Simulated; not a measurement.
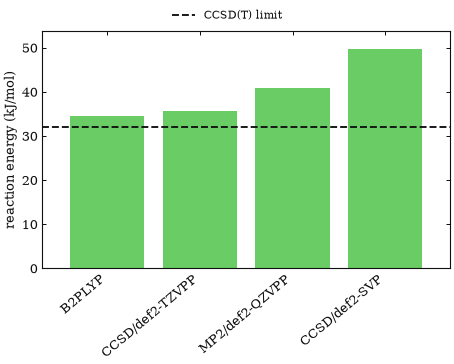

Electronic reaction energy of C₂H₄F₃GaO (FC(F)(F)C[O][GaH2]) + GaH₂F ([F][GaH2]) → Ga₂H₃F ([F][GaH][GaH2]) + C₂H₃F₃O (OCC(F)(F)F) (SMILES in brackets) at several levels (functionals in def2-TZVPP unless a basis is named), isolated molecules at PBE0-D4 triple-zeta geometries, minima by their frequencies, no zero-point or thermal terms. The line is frozen-core CCSD(T) at the basis limit (MP2 extrapolated from triple and quadruple zeta, plus CCSD(T) less MP2 in a smaller set). B2PLYP holds a correlation term that converges slowly with the basis, so part of the distance to the limit is basis error. No dispersion term is added to B2PLYP. The distance of CCSD/def2-TZVPP, MP2/def2-QZVPP and CCSD/def2-SVP to the limit includes basis error. The limit lies 5.4 kJ/mol from CCSD(T)/def2-TZVPP, so the line itself is uncertain by a part of that.

Question: Which level comes closest to the line (CCSD(T) limit), and which misses most?

Answer: Closest B2PLYP (34.6 kJ/mol), against 32.1 kJ/mol; farthest CCSD/def2-SVP (49.7 kJ/mol).

Question: Give the values.

Answer:
| level | kJ/mol | less CCSD(T) limit |
| --- | --- | --- |
| B2PLYP | 34.6 | 2.5 |
| CCSD/def2-TZVPP | 35.7 | 3.7 |
| MP2/def2-QZVPP | 40.8 | 8.7 |
| CCSD/def2-SVP | 49.7 | 17.7 |
| CCSD(T) limit | 32.1 | 0.0 |

Note: no scalar relativity up to krypton; outer-core shells are correlated without core-valence functions, which makes the correlated values less sure; one conformer of each flexible molecule.
